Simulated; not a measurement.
# BiO3: candidate structures, part 4 of 4

Which of 2 starting structures gives the lowest energy for BiO3? Each is relaxed alike.

DFT PBE, scalar-relativistic, plane waves, PAW. Earlier steps stand in the parts before.

## 10. Relaxing cell and atoms (candidate B)

input.yaml reads:

```yaml
crystal:
  lattice:
    - [4.4512280049, 0.0, 0.0]
    - [0.0, 4.4512280049, 0.0]
    - [0.0, 0.0, 4.4512280049]
  atoms:
    - { symbol: Bi, position: [0.0, 0.0, 0.0] }
    - { symbol: Bi, position: [0.5, 0.5, 0.5] }
    - { symbol: O, position: [0.0, 0.5, 0.25] }
    - { symbol: O, position: [0.0, 0.5, 0.75] }
    - { symbol: O, position: [0.25, 0.0, 0.5] }
    - { symbol: O, position: [0.75, 0.0, 0.5] }
    - { symbol: O, position: [0.5, 0.75, 0.0] }
    - { symbol: O, position: [0.5, 0.25, 0.0] }
basis:
  ecutwfc: 420
kpoints:
  mp_grid: { grid: [8, 8, 8] }
hamiltonian:
  xc: pbe
scf:
  occupations: { method: gaussian, width: 0.1 }
output:
  forces: true
  stress: true
  eigenvalues: true
relax:
  adjacent_minimum: "off"
  f_tol: 0.01
  max_steps: 80
  cell: { stress_tol: 0.05 }
```

Run with:

```sh
> dft run input.yaml --threads 1 --pin off --max-ram 2560MiB --backend cpu --events-out ev --progress --plain --runs-dir out
```

Standard output:

```text
Warning: RAYON_NUM_THREADS=1 ignored (pool sized by the plan → 1); use --threads N
Engine: dft, aarch64-unknown-linux-gnu
Pseudopotentials: kind: paw
Pseudopotential: Bi, paw, valence charge 15, recommended cutoff 420 eV (normal), Bi.paw
Pseudopotential: O, paw, valence charge 6, recommended cutoff 420 eV (normal), O.paw
Functional definition: PBE
  parameter kappa = 0.804
  parameter beta = 0.06672455060314922
  exchange = pbe_x(kappa = kappa, mu = beta*pi^2/3)
  correlation = pbe_c(beta = beta)
Crystal: 8 atoms, lattice volume = 88.194 Å³
Basis set: ecut = 420 eV, 1743 PW (Γ), exchange–correlation on 60×60×60 points (8 copies of the dense FFT grid, shifted against one another)
Bands: 41, of which v1, the nominal top of the filled ones, is band 33 counted from 1 (32 counted from 0)
Symmetry: 48 space group operations
Space group: Pm-3n (ITA 223), of the structure as read, at distance tolerance 4.5e-5 Å
k-points: 35 of 512
Non-local potential: Bi, projectors of the file, l = 0: 2, l = 1: 2, l = 2: 2, l = 3: 2
Non-local potential: O, projectors of the file, l = 0: 2, l = 1: 2, l = 2: 1
PAW form: soft (Blöchl's): semilocal exchange-correlation on the pseudo side does not see the compensation charge
PAW one-centre angular grid: Bi, 590 points (default); XC on 64 Gauss nodes
PAW one-centre angular grid: O, 110 points (default); XC on 64 Gauss nodes
Initial density: superposition of atomic densities (neutral atoms: chi_scale 0, normalization atom), corrected by the library's trained network
Initial wavefunctions: pseudopotential atomic-orbital guess
Functional: x = pbe(κ = 0.804, μ = 0.2195149727645171), c = pbe(β = 0.06672455060314922)
SCF iter   1: F=—  HF=-28182.895375 eV  |F-HF|=—  |Δ(HF+E_count)|=         —  Δρ=1.62e-2  dr2=5.70e-2  ethr=1.77e-3  ⟨swp⟩=8.0  Hψ=6182  notcnv=0  defer=22
preconditioner: auto → Kerker (q_TF=auto, 2.600 Å⁻¹)  [metal: Δε(μ)=0.046 eV  Ē_g=15.696 eV  σ=0.100 eV  W_gap=0.25  n_scr=26 (ndim 8)  ℏωp=32.1 eV  f_vac=0.000  D(μ)=2.45/eV (n_scr^D=18)]
SCF iter   2: F=—  HF=-28182.882835 eV  |F-HF|=—  |Δ(HF+E_count)|=   1.25e-2  Δρ=8.16e-3  dr2=1.64e-2  ethr=8.63e-5  ⟨swp⟩=1.0  Hψ=1716  notcnv=0  defer=23
SCF iter   3: F=—  HF=-28182.878104 eV  |F-HF|=—  |Δ(HF+E_count)|=   4.73e-3  Δρ=6.55e-4  dr2=1.78e-4  ethr=2.49e-5  ⟨swp⟩=2.4  Hψ=2512  notcnv=0  defer=23
SCF iter   4: F=—  HF=-28182.878140 eV  |F-HF|=—  |Δ(HF+E_count)|=   3.66e-5  Δρ=1.60e-4  dr2=2.09e-5  ethr=2.70e-7  ⟨swp⟩=2.2  Hψ=2406  notcnv=0  defer=23
SCF iter   5: F=—  HF=-28182.877778 eV  |F-HF|=—  |Δ(HF+E_count)|=   3.62e-4  Δρ=5.90e-5  dr2=2.46e-6  ethr=3.16e-8  ⟨swp⟩=3.0  Hψ=2649  notcnv=0  defer=23
SCF iter   6: F=—  HF=-28182.877779 eV  |F-HF|=—  |Δ(HF+E_count)|=   1.71e-7  Δρ=1.41e-5  dr2=1.17e-7  ethr=3.73e-9  ⟨swp⟩=2.0  Hψ=2201  notcnv=0  defer=23
SCF iter   7: F=-28182.877779 eV  HF=-28182.877779 eV  |F-HF|=4.44e-10  |Δ(HF+E_count)|=   5.58e-8  Δρ=4.08e-6  dr2=1.02e-8  ethr=1.52e-10  ⟨swp⟩=9.9  Hψ=5953  notcnv=0
SCF 1 converged in 7 iterations: F = -28182.877779 eV  dr2 = 1.02e-8
relax step   1: F+E_penalty+E_count = -28182.87777871 eV  Δ(F+E_penalty+E_count) = +0.000e0 eV  max|allowed force component| = 4.987e-17 eV/Å  Δτ_max = 0.0000 Å  P = -2.039 GPa  Ω = 88.194 Å³  (7 SCF iters, dr2 threshold 1.00e-7 eV, accepted)
Crystal: 8 atoms, lattice volume = 86.535 Å³
Initial density: handed on by an earlier stage of this run
Initial wavefunctions: those handed on with the density
iter 1 solved again at ethr=3.57e-6 eV; its pass at ethr=3.10e-3 eV (dr2=2.36e-3 eV) is discarded
SCF iter   1: F=—  HF=-28182.893373 eV  |F-HF|=—  |Δ(HF+E_count)|=         —  Δρ=1.97e-3  dr2=2.29e-3  ethr=3.57e-6  ⟨swp⟩=2.0  Hψ=6635  notcnv=0
preconditioner: auto → Kerker (q_TF=auto, 2.608 Å⁻¹)  [metal: Δε(μ)=0.004 eV  Ē_g=15.860 eV  σ=0.100 eV  W_gap=0.02  n_scr=26 (ndim 8)  ℏωp=32.4 eV  f_vac=0.000  D(μ)=2.20/eV (n_scr^D=18)]
SCF iter   2: F=—  HF=-28182.892870 eV  |F-HF|=—  |Δ(HF+E_count)|=   5.04e-4  Δρ=9.11e-4  dr2=5.50e-4  ethr=3.47e-6  ⟨swp⟩=2.1  Hψ=2248  notcnv=0
SCF iter   3: F=—  HF=-28182.892374 eV  |F-HF|=—  |Δ(HF+E_count)|=   4.96e-4  Δρ=2.31e-4  dr2=3.95e-5  ethr=8.34e-7  ⟨swp⟩=3.0  Hψ=2600  notcnv=0
SCF iter   4: F=—  HF=-28182.892384 eV  |F-HF|=—  |Δ(HF+E_count)|=   9.61e-6  Δρ=3.61e-5  dr2=1.19e-6  ethr=5.98e-8  ⟨swp⟩=2.7  Hψ=2634  notcnv=0
iter 5 did not close the SCF: its close was put off for the readings that it lacked (scf_convergence_deferred on its scf_iter line)
SCF iter   5: F=-28182.892384 eV  HF=-28182.892384 eV  |F-HF|=5.73e-9  |Δ(HF+E_count)|=   3.14e-7  Δρ=8.66e-6  dr2=5.75e-8  ethr=1.80e-9  ⟨swp⟩=2.6  Hψ=2594  notcnv=0
SCF iter   6: F=-28182.892384 eV  HF=-28182.892384 eV  |F-HF|=5.09e-11  |Δ(HF+E_count)|=   1.74e-8  Δρ=1.61e-6  dr2=1.74e-9  ethr=8.71e-11  ⟨swp⟩=1.7  Hψ=4552  notcnv=0
SCF 2 converged in 6 iterations: F = -28182.892384 eV  dr2 = 1.74e-9
relax step   2: F+E_penalty+E_count = -28182.89238400 eV  Δ(F+E_penalty+E_count) = -1.461e-2 eV  max|allowed force component| = 6.606e-17 eV/Å  Δτ_max = 0.0000 Å  P = +0.925 GPa  Ω = 86.535 Å³  energy of the carried Pulay correction = +8.574e-3 eV  (6 SCF iters, dr2 threshold 8.00e-7 eV, accepted)
Crystal: 8 atoms, lattice volume = 87.046 Å³
iter 1 solved again at ethr=3.44e-7 eV; its pass at ethr=3.10e-3 eV (dr2=2.27e-4 eV) is discarded
SCF iter   1: F=—  HF=-28182.891611 eV  |F-HF|=—  |Δ(HF+E_count)|=         —  Δρ=6.22e-4  dr2=2.30e-4  ethr=3.44e-7  ⟨swp⟩=2.0  Hψ=6604  notcnv=0
preconditioner: auto → Kerker (q_TF=auto, 2.605 Å⁻¹)  [metal: Δε(μ)=0.003 eV  Ē_g=15.810 eV  σ=0.100 eV  W_gap=0.02  n_scr=26 (ndim 8)  ℏωp=32.3 eV  f_vac=0.000  D(μ)=2.25/eV (n_scr^D=18)]
SCF iter   2: F=—  HF=-28182.891168 eV  |F-HF|=—  |Δ(HF+E_count)|=   4.43e-4  Δρ=2.87e-4  dr2=5.50e-5  ethr=3.44e-7  ⟨swp⟩=2.2  Hψ=2253  notcnv=0
SCF iter   3: F=—  HF=-28182.891160 eV  |F-HF|=—  |Δ(HF+E_count)|=   8.09e-6  Δρ=7.30e-5  dr2=3.96e-6  ethr=8.33e-8  ⟨swp⟩=3.0  Hψ=2610  notcnv=0
iter 4 did not close the SCF: its close was put off for the readings that it lacked (scf_convergence_deferred on its scf_iter line)
SCF iter   4: F=-28182.891161 eV  HF=-28182.891161 eV  |F-HF|=1.53e-8  |Δ(HF+E_count)|=   1.02e-6  Δρ=1.14e-5  dr2=1.11e-7  ethr=6.01e-9  ⟨swp⟩=2.7  Hψ=2645  notcnv=0
iter 5 did not close the SCF: its close was put off for the readings that it lacked (scf_convergence_deferred on its scf_iter line)
SCF iter   5: F=-28182.891161 eV  HF=-28182.891161 eV  |F-HF|=8.37e-11  |Δ(HF+E_count)|=   3.16e-8  Δρ=2.40e-6  dr2=4.99e-9  ethr=1.69e-10  ⟨swp⟩=2.6  Hψ=2341  notcnv=0
SCF iter   6: F=-28182.891161 eV  HF=-28182.891161 eV  |F-HF|=6.55e-11  |Δ(HF+E_count)|=   1.38e-9  Δρ=3.77e-7  dr2=5.82e-11  ethr=7.56e-12  ⟨swp⟩=1.0  Hψ=3956  notcnv=0
SCF 3 converged in 6 iterations: F = -28182.891161 eV  dr2 = 5.82e-11
relax step   3: F+E_penalty+E_count = -28182.89116072 eV  Δ(F+E_penalty+E_count) = +1.223e-3 eV  max|allowed force component| = 1.207e-16 eV/Å  Δτ_max = 0.0000 Å  P = -0.021 GPa  Ω = 87.046 Å³  energy of the carried Pulay correction = +5.915e-3 eV  (6 SCF iters, dr2 threshold 8.00e-7 eV, accepted)
Initial wavefunctions: pseudopotential atomic-orbital guess (no wavefunctions were taken with the density)
iter 1 solved again at ethr=6.53e-8 eV; its pass at ethr=3.10e-3 eV (dr2=4.31e-5 eV) is discarded
SCF iter   1: F=—  HF=-28182.886525 eV  |F-HF|=—  |Δ(HF+E_count)|=         —  Δρ=1.07e-4  dr2=1.44e-6  ethr=6.53e-8  ⟨swp⟩=3.5  Hψ=10629  notcnv=0
preconditioner: auto → Kerker (q_TF=auto, 2.605 Å⁻¹)  [metal: Δε(μ)=0.003 eV  Ē_g=15.811 eV  σ=0.100 eV  W_gap=0.02  n_scr=26 (ndim 8)  ℏωp=32.3 eV  f_vac=0.000  D(μ)=2.25/eV (n_scr^D=18)]
SCF iter   2: F=—  HF=-28182.886131 eV  |F-HF|=—  |Δ(HF+E_count)|=   3.94e-4  Δρ=5.27e-5  dr2=2.91e-7  ethr=2.19e-9  ⟨swp⟩=2.0  Hψ=2248  notcnv=0
SCF iter   3: F=—  HF=-28182.886132 eV  |F-HF|=—  |Δ(HF+E_count)|=   7.57e-7  Δρ=8.51e-6  dr2=1.95e-8  ethr=4.41e-10  ⟨swp⟩=2.0  Hψ=2245  notcnv=0
SCF iter   4: F=—  HF=-28182.886132 eV  |F-HF|=—  |Δ(HF+E_count)|=   1.48e-8  Δρ=9.20e-7  dr2=2.85e-10  ethr=2.96e-11  ⟨swp⟩=2.0  Hψ=2044  notcnv=0
iter 5 did not close the SCF: its close was put off for the readings that it lacked (scf_convergence_deferred on its scf_iter line)
SCF iter   5: F=-28182.886132 eV  HF=-28182.886132 eV  |F-HF|=1.82e-11  |Δ(HF+E_count)|=  2.98e-10  Δρ=1.83e-7  dr2=1.34e-11  ethr=1.00e-12  ⟨swp⟩=2.9  Hψ=2729  notcnv=0
SCF iter   6: F=-28182.886132 eV  HF=-28182.886132 eV  |F-HF|=3.64e-12  |Δ(HF+E_count)|=  1.09e-11  Δρ=3.82e-8  dr2=9.57e-13  ethr=1.00e-12  ⟨swp⟩=3.0  Hψ=4749  notcnv=0
SCF 4 converged in 6 iterations: F = -28182.886132 eV  dr2 = 9.57e-13
relax step   4: F+E_penalty+E_count = -28182.88613185 eV  Δ(F+E_penalty+E_count) = +5.029e-3 eV  max|allowed force component| = 1.431e-16 eV/Å  Δτ_max = 0.0000 Å  P = -0.129 GPa  Ω = 87.046 Å³  stress off target by 1.29e-1 GPa  SCF on the basis re-selected at this cell (its energy is not comparable with the rows above)  (6 SCF iters)
basis re-selected at this cell: Δ(F+E_penalty+E_count) = +5.029e-3 eV, ΔP = -0.108 GPa vs the last step (what re-selecting the basis moved, of the pressure what is left beyond the Pulay correction that the steps carried, after the strain that the cell walked since its last selection, with what the two solves' SCF thresholds leave and, on support functions, any second-order correction that the steps lacked; it is no measure of the basis error at this ecutwfc). This SCF's stress stands 1.29e-1 GPa from its target on what of the cell is left free (relax.cell.stress_tol is 5.00e-2 GPa) and its largest allowed force component is 1.43e-16 eV/Å (relax.f_tol is 1.00e-2 eV/Å): not within both, so this SCF does not close the relaxation
Crystal: 8 atoms, lattice volume = 86.976 Å³
iter 1 solved again at ethr=6.78e-9 eV; its pass at ethr=3.10e-3 eV (dr2=4.48e-6 eV) is discarded
SCF iter   1: F=—  HF=-28182.886913 eV  |F-HF|=—  |Δ(HF+E_count)|=         —  Δρ=8.71e-5  dr2=4.51e-6  ethr=6.78e-9  ⟨swp⟩=2.0  Hψ=6392  notcnv=0
preconditioner: auto → Kerker (q_TF=auto, 2.606 Å⁻¹)  [metal: Δε(μ)=0.004 eV  Ē_g=15.817 eV  σ=0.100 eV  W_gap=0.02  n_scr=26 (ndim 8)  ℏωp=32.3 eV  f_vac=0.000  D(μ)=2.25/eV (n_scr^D=18)]
SCF iter   2: F=—  HF=-28182.886520 eV  |F-HF|=—  |Δ(HF+E_count)|=   3.93e-4  Δρ=3.78e-5  dr2=9.60e-7  ethr=6.78e-9  ⟨swp⟩=2.0  Hψ=2230  notcnv=0
SCF iter   3: F=—  HF=-28182.886520 eV  |F-HF|=—  |Δ(HF+E_count)|=   1.37e-7  Δρ=1.07e-5  dr2=8.69e-8  ethr=1.45e-9  ⟨swp⟩=3.0  Hψ=2609  notcnv=0
iter 4 did not close the SCF: its close was put off for the readings that it lacked (scf_convergence_deferred on its scf_iter line)
SCF iter   4: F=-28182.886520 eV  HF=-28182.886520 eV  |F-HF|=3.06e-10  |Δ(HF+E_count)|=   1.95e-8  Δρ=1.95e-6  dr2=2.96e-9  ethr=1.32e-10  ⟨swp⟩=2.9  Hψ=2702  notcnv=0
iter 5 did not close the SCF: its close was put off for the readings that it lacked (scf_convergence_deferred on its scf_iter line)
SCF iter   5: F=-28182.886520 eV  HF=-28182.886520 eV  |F-HF|=1.09e-11  |Δ(HF+E_count)|=  1.93e-10  Δρ=5.55e-7  dr2=2.50e-10  ethr=4.49e-12  ⟨swp⟩=2.2  Hψ=1909  notcnv=0
SCF iter   6: F=-28182.886520 eV  HF=-28182.886520 eV  |F-HF|=3.64e-12  |Δ(HF+E_count)|=  6.91e-11  Δρ=9.31e-8  dr2=5.54e-12  ethr=1.00e-12  ⟨swp⟩=1.9  Hψ=3302  notcnv=0
SCF 5 converged in 6 iterations: F = -28182.886520 eV  dr2 = 5.54e-12
relax step   5: F+E_penalty+E_count = -28182.88652035 eV  Δ(F+E_penalty+E_count) = -3.885e-4 eV  max|allowed force component| = 1.232e-16 eV/Å  Δτ_max = 0.0000 Å  P = -0.004 GPa  Ω = 86.976 Å³  energy of the carried Pulay correction = +3.595e-4 eV  (6 SCF iters, dr2 threshold 4.15e-8 eV, accepted)
iter 1 solved again at ethr=6.20e-8 eV; its pass at ethr=3.10e-3 eV (dr2=4.10e-5 eV) is discarded
SCF iter   1: F=—  HF=-28182.886129 eV  |F-HF|=—  |Δ(HF+E_count)|=         —  Δρ=1.68e-5  dr2=3.46e-8  ethr=6.20e-8  ⟨swp⟩=3.5  Hψ=10624  notcnv=0
SCF iter   2: F=—  HF=-28182.885731 eV  |F-HF|=—  |Δ(HF+E_count)|=   3.98e-4  Δρ=8.68e-6  dr2=8.38e-9  ethr=5.24e-11  ⟨swp⟩=3.1  Hψ=3032  notcnv=0
SCF iter   3: F=—  HF=-28182.885731 eV  |F-HF|=—  |Δ(HF+E_count)|=   2.39e-8  Δρ=1.80e-6  dr2=1.28e-9  ethr=1.27e-11  ⟨swp⟩=2.0  Hψ=2246  notcnv=0
SCF iter   4: F=—  HF=-28182.885731 eV  |F-HF|=—  |Δ(HF+E_count)|=  1.96e-10  Δρ=7.15e-7  dr2=1.83e-10  ethr=1.93e-12  ⟨swp⟩=2.5  Hψ=2002  notcnv=0
iter 5 did not close the SCF: its close was put off for the readings that it lacked (scf_convergence_deferred on its scf_iter line)
SCF iter   5: F=-28182.885731 eV  HF=-28182.885731 eV  |F-HF|=7.28e-12  |Δ(HF+E_count)|=  5.46e-11  Δρ=1.10e-7  dr2=3.18e-12  ethr=1.00e-12  ⟨swp⟩=1.0  Hψ=1435  notcnv=0
SCF iter   6: F=-28182.885731 eV  HF=-28182.885731 eV  |F-HF|=1.09e-11  |Δ(HF+E_count)|=  1.82e-11  Δρ=2.70e-8  dr2=2.42e-13  ethr=1.00e-12  ⟨swp⟩=3.0  Hψ=4544  notcnv=0
SCF 6 converged in 6 iterations: F = -28182.885731 eV  dr2 = 2.42e-13
relax step   6: F+E_penalty+E_count = -28182.88573107 eV  Δ(F+E_penalty+E_count) = +7.893e-4 eV  max|allowed force component| = 8.356e-17 eV/Å  Δτ_max = 0.0000 Å  P = -0.008 GPa  Ω = 86.976 Å³  stress off target by 8.03e-3 GPa  SCF on the basis re-selected at this cell (its energy is not comparable with the rows above)  (6 SCF iters)
basis re-selected at this cell: Δ(F+E_penalty+E_count) = +7.893e-4 eV, ΔP = -0.004 GPa vs the last step (what re-selecting the basis moved, of the pressure what is left beyond the Pulay correction that the steps carried, after the strain that the cell walked since its last selection, with what the two solves' SCF thresholds leave and, on support functions, any second-order correction that the steps lacked; it is no measure of the basis error at this ecutwfc). This SCF's stress stands 8.03e-3 GPa from its target on what of the cell is left free (relax.cell.stress_tol is 5.00e-2 GPa) and its largest allowed force component is 8.36e-17 eV/Å (relax.f_tol is 1.00e-2 eV/Å): within both
SCF converged after 6 iterations
Free energy (F): -28182.885731 eV
Harris-Foulkes:  -28182.885731 eV  (|F-HF|=1.09e-11)
Internal energy: -28182.874504 eV  (E = F + TS)
E sigma→0 (E₀):  -28182.880117 eV
Entropy (-TS):   -0.011227 eV (-1.403 meV/atom)
Fermi energy:    11.028296 eV
--- Per-component energies (eV) ---
  E_band       = -13.775084
  E_kinetic    = 1633.333241
  E_local      = -3661.021300  (includes V_loc(G=0)·N_el)
  E_nonlocal   = 1424.683357
  E_hartree    = 1111.511840
  E_xc         = -738.372847
  E_vxc        = -844.570880  (∫ρ·V_xc dr)
  E_paw        = -22274.984520  (= ΣΔE_a)
  E_vpaw       = -789.235815  (= ΣTr[D̂ρ^β])
  E_aug_tail   = 0.012653  (compensation charges beyond the density's cutoff)
  E_ewald      = -5678.036928
  E_smearing   = -0.011227  (= −TS)
  E_closure    = 0.000000  (closes the sum)
  Σ components = -28182.885731   (vs F -28182.885731, Δ=0.00e0)
--- Forces (eV/Å), atoms counted from 1 ---
  atom   1  Bi     0.00000000    -0.00000000    -0.00000000
  atom   2  Bi     0.00000000    -0.00000000     0.00000000
  atom   3  O     -0.00000000     0.00000000     0.00000000
  atom   4  O      0.00000000    -0.00000000    -0.00000000
  atom   5  O     -0.00000000    -0.00000000     0.00000000
  atom   6  O      0.00000000     0.00000000    -0.00000000
  atom   7  O      0.00000000    -0.00000000     0.00000000
  atom   8  O     -0.00000000     0.00000000    -0.00000000
  max |Σ_I F_I| component: 4.51e-17 eV/Å
--- Stress (GPa, compression-positive) ---
       -0.008031      -0.000000      -0.000000
       -0.000000      -0.008031      -0.000000
       -0.000000      -0.000000      -0.008031
  P = ⅓ Tr σ = -0.0080 GPa (-0.080 kbar)
--- Band table (eV; the first three rows and the last of 35) ---
  k-point 0: bands = ["-10.9925", "-10.9925", "-10.8035", "-10.8035", "-10.8035", "-10.7688", "-10.7688", "-10.7293", "-10.7293", "-10.7293", "-8.4688", "-5.6860", "-5.6860", "-4.7113", "-4.7113", "-4.7113", "1.7781", "4.9387", "5.6814", "5.6814", "5.6814", "6.4242", "6.4242", "8.8854", "8.8854", "8.8854", "9.2671", "9.2671", "9.2671", "9.8084", "10.4501", "10.4501", "10.4501", "12.4328", "12.4328", "12.4328", "17.9697", "17.9697", "17.9697", "18.4017", "18.4017"]
  k-point 1: bands = ["-10.9822", "-10.9766", "-10.8043", "-10.8043", "-10.8006", "-10.7753", "-10.7676", "-10.7357", "-10.7357", "-10.7321", "-8.3918", "-5.8258", "-5.6609", "-4.7712", "-4.6872", "-4.6872", "1.7727", "4.6012", "5.7042", "5.7042", "5.9711", "6.3611", "6.5668", "8.4637", "8.4637", "9.3044", "9.3880", "9.6701", "9.6701", "9.7850", "10.3589", "10.3589", "10.3951", "12.1946", "12.4425", "12.4425", "17.6269", "18.0763", "18.0763", "18.3772", "18.4734"]
  k-point 2: bands = ["-10.9541", "-10.9346", "-10.8060", "-10.8060", "-10.7943", "-10.7924", "-10.7691", "-10.7509", "-10.7509", "-10.7399", "-8.1620", "-6.2101", "-5.5857", "-4.9200", "-4.6287", "-4.6287", "1.8179", "3.8388", "5.7524", "5.7524", "6.4120", "6.7440", "6.8548", "7.9969", "7.9969", "9.4138", "9.8475", "10.0493", "10.0493", "10.1912", "10.1912", "10.2147", "10.2444", "11.6145", "12.4624", "12.4624", "16.8942", "18.1659", "18.2882", "18.2882", "18.7080"]
  k-point 34: bands = ["-10.8247", "-10.8247", "-10.8247", "-10.8247", "-10.8247", "-10.8247", "-10.7647", "-10.7647", "-10.7647", "-10.7647", "-5.7643", "-5.7643", "-5.7643", "-5.7643", "-5.7643", "-5.7643", "0.6213", "0.6213", "7.7871", "7.7871", "7.7871", "7.7871", "7.7871", "7.7871", "10.0163", "10.0163", "10.0163", "10.0163", "10.0163", "10.0163", "10.2095", "10.2095", "10.2095", "10.2095", "11.9697", "11.9697", "17.7078", "17.7078", "17.7078", "17.7078", "17.7078"]
--- Relaxed structure (4 steps of the walk, 4 accepted, 2 SCFs on fresh bases) ---
  F+E_penalty+E_count = -28182.88573107 eV   max|allowed force component| = 8.356e-17 eV/Å   (the final SCF, on the basis selected at the relaxed cell)
  cell:  # Å, volume = 86.9759 Å³
    - [4.4306388973505975, 1.564818079814629e-34, 2.287041808959842e-34]
    - [-3.611118645726067e-35, 4.4306388973505975, -1.6049416203226965e-35]
    - [2.929018457088921e-34, -1.6049416203226965e-35, 4.4306388973505975]
  atoms:
    - { symbol: Bi, position: [-1.5571751469793252e-34, 1.0033751580210486e-34, -1.5267527671179345e-35] }
    - { symbol: Bi, position: [0.49999999999999994, 0.49999999999999994, 0.49999999999999994] }
    - { symbol: O, position: [-1.2281627425524341e-34, 0.49999999999999994, 0.24999999999999997] }
    - { symbol: O, position: [-3.628150487173246e-35, 0.49999999999999994, 0.75] }
    - { symbol: O, position: [0.24999999999999997, -5.830956140099857e-35, 0.49999999999999994] }
    - { symbol: O, position: [0.75, -2.225340749120235e-35, 0.49999999999999994] }
    - { symbol: O, position: [0.49999999999999994, 0.75, 7.216864556007652e-35] }
    - { symbol: O, position: [0.49999999999999994, 0.24999999999999997, -1.4366123823434438e-35] }
```

Wall time 81 s (1 thread of Arm Neoverse N1, shared host); peak memory 0.39 GiB.

The steps of the relaxation:

| step | energy from step 1 (eV/cell) | largest force component (eV/Å) | pressure (GPa) | volume (Å³) |
| --- | --- | --- | --- | --- |
| 1 | 0.0000 | 0.0000 | -2.04 | 88.19 |
| 2 | -0.0146 | 0.0000 | 0.93 | 86.53 |
| 3 | -0.0134 | 0.0000 | -0.02 | 87.05 |
| 4 | -0.0084 | 0.0000 | -0.13 | 87.05 |
| 5 | -0.0087 | 0.0000 | 0.00 | 86.98 |
| 6 | -0.0080 | 0.0000 | -0.01 | 86.98 |

Step 1 is the start. Steps 4, 6 each repeat the geometry before them on a plane-wave basis chosen anew, so the energy can jump there without any move.

|  | before | after | change |
| --- | --- | --- | --- |
| a (Å) | 4.451 | 4.431 | -0.5 % |
| b (Å) | 4.451 | 4.431 | -0.5 % |
| c (Å) | 4.451 | 4.431 | -0.5 % |
| volume (Å³/atom) | 11.02 | 10.87 | -1.4 % |
| shortest distance (Å) | 2.226 | 2.215 | -0.5 % |
| space group (0.01 Å) | Pm-3n | Pm-3n | same |

The run keeps the 48 symmetry operations of the start, so it could not have lowered the symmetry.

## 11. Results

The summary covers parts 1 to 4.

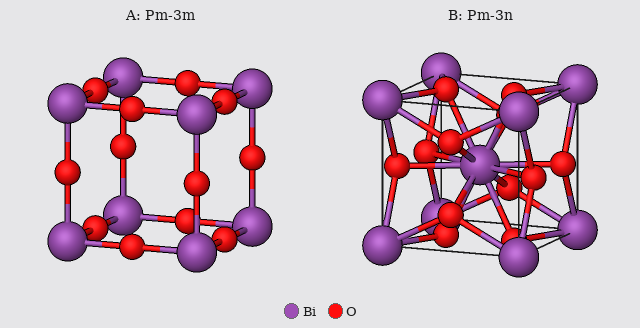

The relaxed structures, one cell each, at one scale.

Formation energies count from the elements, computed with the same settings in runs not shown here.

| candidate | start | space group at the end | atoms | volume (Å³/atom) | energy above the lowest (meV/atom) | gap on the mesh (eV) | formation energy (eV/atom) |
| --- | --- | --- | --- | --- | --- | --- | --- |
| A | ReO3 type (Pm-3m, No. 221) | Pm-3m | 4 | 18.46 | 0.0 | 0.00 | -0.080 |
| B | A15 type (Pm-3n, No. 223) | Pm-3n | 8 | 10.87 | 83.3 | 0.00 | +0.004 |

The lowest is A, in Pm-3m; B follows 83 meV/atom higher. The ranking holds among these candidates alone. With -0.08 eV/atom the lowest lies under the elements, which doesn't yet make it stable against other compounds of them. The runs treat Bi without spin-orbit coupling. The final runs have no spin polarisation, so no magnetic state was tried and one may lie lower.
